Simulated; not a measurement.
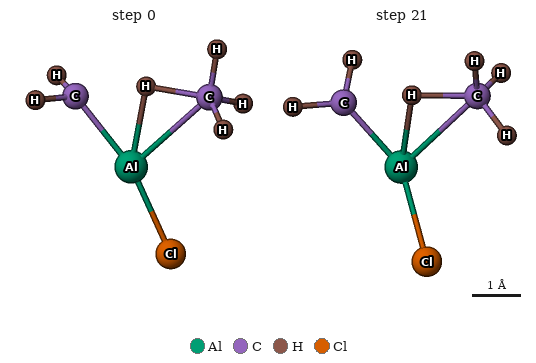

The structure of C$_{2}$H$_{6}$AlCl before (left) and after (right) a constrained relaxation, at one scale.

Style: ball-and-stick. Shown at a tilt.

The reaction that was planned forms C2–H4 and breaks Al1–C2, C3–H4 (atoms numbered from 1 in input order).

Level of theory: RKS PBE0-D4/def2-SVP. Settings: held fixed: the distance between atoms 2 (C) and 4 (H), the distance between atoms 1 (Al) and 2 (C), the distance between atoms 3 (C) and 4 (H), counting from 1; force threshold 0.04 eV/Å; at most 150 steps.

Question: Summarise the run.

Answer: The energy falls by 30.3 kJ/mol in 20 accepted moves (21 points after the start). Largest force component left free by the constraints: 1.6 eV/Å at the start, 0.012 eV/Å at the end. The line search rejected the trial step at point 12 of the run, counted from 0. The largest move after the best rigid fit is that of an H atom, 0.74 Å. By element the largest moves are H 0.74 Å, Cl 0.69 Å, Al 0.17 Å, C 0.14 Å. Some distances before and after: Al–Cl 2.044 → 2.105 Å, Al–C 1.898 → 1.849 Å, Al–H 1.830 → 1.806 Å, C–H 1.093 → 1.100 Å. Bond angles that change, for instance: C–Al–Cl 165.2° → 145.1°, H–Al–Cl 145.0° → 130.4°, Al–C–H 143.5° → 132.2°.

A run of the PBE0-D4/def2-SVP calculation behind this (10 atoms in its input) needed 45 s of wall time on 4 threads of Arm Neoverse N1. Command: `dft run in.yaml --threads 4 --pin off --events-out ev --progress --plain --max-ram 9574MiB`. The host was shared with other jobs. The program was a development build.
